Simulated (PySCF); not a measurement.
CCl₄: geometry relaxation

The run: geometry relaxation of CCl₄ (tetrachloromethane), SMILES ClC(Cl)(Cl)Cl. Method and program: PBE0-D3(BJ)/ma-def2-SVP geometry optimisation, gas phase (PySCF 2.14.0).

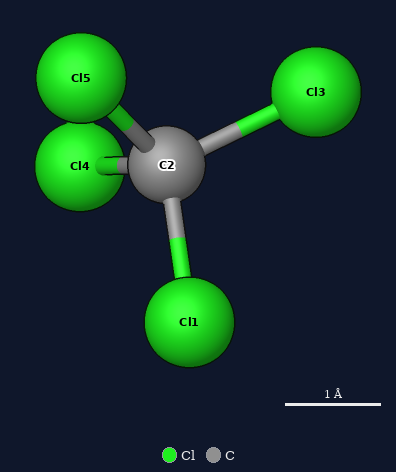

Fig. 1: The starting structure (ball-and-stick view, seen at a tilt; atoms are numbered from 1 in the order of the input). Bond lengths as drawn: C–Cl 1.77 Å.

Input file
```
{"job": {"xc": "PBE0", "basis": "ma-def2-SVP", "d3": "d3bj", "grid": 1, "kind": "geom"}, "charge": 0, "multiplicity": 1}
Cl     1.346091    -1.146756    -0.102373
C      0.003512     0.001270    -0.007057
Cl     0.638348     1.652223    -0.005500
Cl    -1.061644    -0.219763    -1.401729
Cl    -0.909063    -0.281268     1.482289
```

The first line tells a small driver script what to run in PySCF; the rest is the geometry in Å.

Hardware: 1 CPU thread, shared host.

Launched with:
```bash
OMP_NUM_THREADS=1 python <driver script> task.json out
```

Output
```
step   0  E = -1877.64894327  max force = 0.001518
step   1  E = -1877.64895882  max force = 0.000234
step   2  E = -1877.64895832  max force = 0.000074
optimisation converged
```

Trajectory as extended XYZ (Å, eV, eV/Å), 3 frames, from step=0 to step=2
```
5
Properties=species:S:1:pos:R:3:forces:R:3 step=0 energy=-51093.43020
Cl    1.3461   -1.1468   -0.1024    0.0614  -0.0564  -0.0043
C     0.0035    0.0013   -0.0071   -0.0019   0.0004   0.0132
Cl    0.6383    1.6522   -0.0055    0.0280   0.0780   0.0010
Cl   -1.0616   -0.2198   -1.4017   -0.0505  -0.0107  -0.0719
Cl   -0.9091   -0.2813    1.4823   -0.0370  -0.0114   0.0621
5
Properties=species:S:1:pos:R:3:forces:R:3 step=1 energy=-51093.43063
Cl    1.3454   -1.1531   -0.0929   -0.0094   0.0083   0.0019
C     0.0034    0.0016   -0.0065    0.0005  -0.0002  -0.0081
Cl    0.6443    1.6537    0.0049   -0.0034  -0.0112   0.0008
Cl   -1.0508   -0.2129   -1.4153    0.0091   0.0020   0.0120
Cl   -0.9251   -0.2822    1.4755    0.0031   0.0012  -0.0066
5
Properties=species:S:1:pos:R:3:forces:R:3 step=2 energy=-51093.43061
Cl    1.3425   -1.1566   -0.0840   -0.0027   0.0015   0.0003
C     0.0035    0.0016   -0.0068   -0.0004   0.0002   0.0027
Cl    0.6489    1.6515    0.0103   -0.0008  -0.0028  -0.0003
Cl   -1.0414   -0.2092   -1.4224    0.0023   0.0003   0.0012
Cl   -0.9361   -0.2803    1.4687    0.0016   0.0007  -0.0038
```

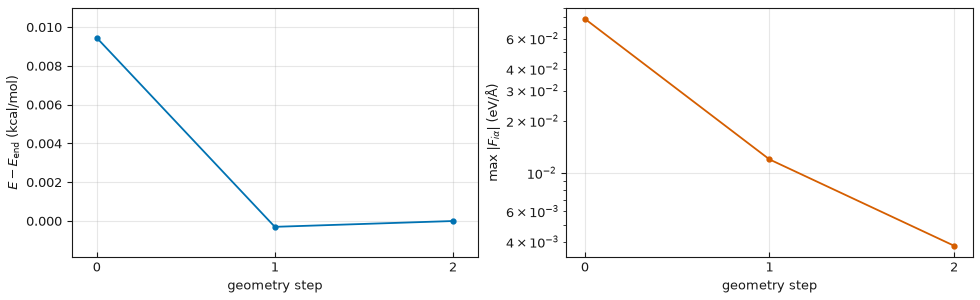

Fig. 2: Progress of the relaxation, step by step (steps are counted from 0). After 2 geometry steps the energy has fallen by 0.01 kcal/mol. Largest force component: 0.078 eV/Å at the start, 0.0038 eV/Å at the end. The atoms keep their places after the best rigid fit (all moves are under 0.005 Å).

Results in brief

| quantity | value |
| --- | --- |
| outcome | converged |
| total energy | −1877.648958 hartree |
| dipole moment | 0.00 D |
| point group | Td |
| wall time | 10 s |
| peak memory | 0.41 GiB |

Hardware used: one thread of Arm Neoverse V1. The machine was shared with other jobs.
